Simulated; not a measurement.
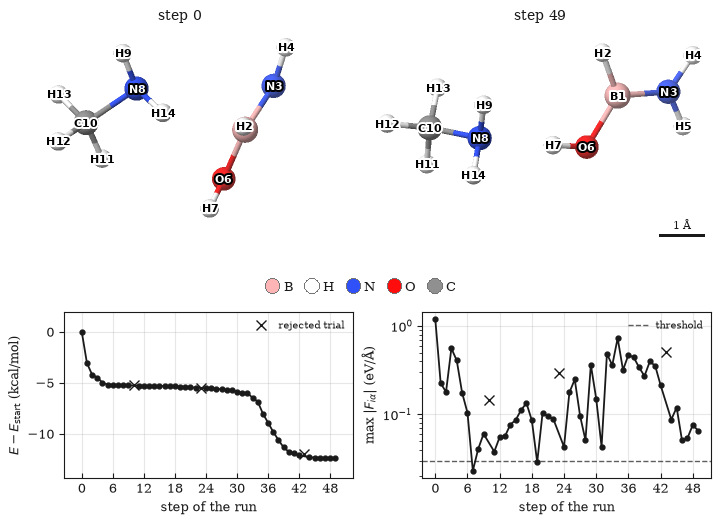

First and last geometry of a relaxation of CH9BN2O, with the history of the run. The picture is a ball-and-stick view, seen from a free direction.

The run was meant to prepare an end point of a later path (reaction) calculation, from a guessed geometry; whether the relaxed structure still is that end point isn't judged here.

Theory: RHF/6-31G* in the program. Set-up: no spin polarisation; force threshold 0.03 eV/Å; at most 50 steps.

**What do the curves and the structures tell?**

The relaxation stopped without meeting its thresholds, so the last structure isn't shown to be converged. It used up its limit of 50 steps. Over 46 accepted moves (49 points after the start) the energy falls by 12.4 kcal/mol. The largest force component goes from 1.2 to 0.066 eV/Å. The line search rejected the trial steps at points 10, 23, 43 of the run, counted from 0. The forces were under the threshold at step 7 (counted from 0), but the run went on from there. The atom that moves furthest after the best rigid fit is H2 (1.90 Å). By element the largest moves are H 1.90 Å, N 1.29 Å, B 0.89 Å, O 0.81 Å, C 0.40 Å. Among the contacts that change: N8–H14 1.024 → 1.003 Å, B1–O6 1.370 → 1.353 Å, O6–H7 0.943 → 0.957 Å, B1–H2 1.192 → 1.201 Å.

Limits of the set-up: Hartree-Fock leaves out electron correlation.

The run behind this (14 atoms in its input) lasted 2.3 min of wall time on one thread of AMD EPYC 7R43 (Zen 3), with a peak memory of 0.18 GiB. The command was `dft run input.yaml --threads 1 --pin off --max-ram 2048MiB --backend cpu --events-out ev --progress --plain --runs-dir out`. The host was shared with other jobs. The program was a development build.
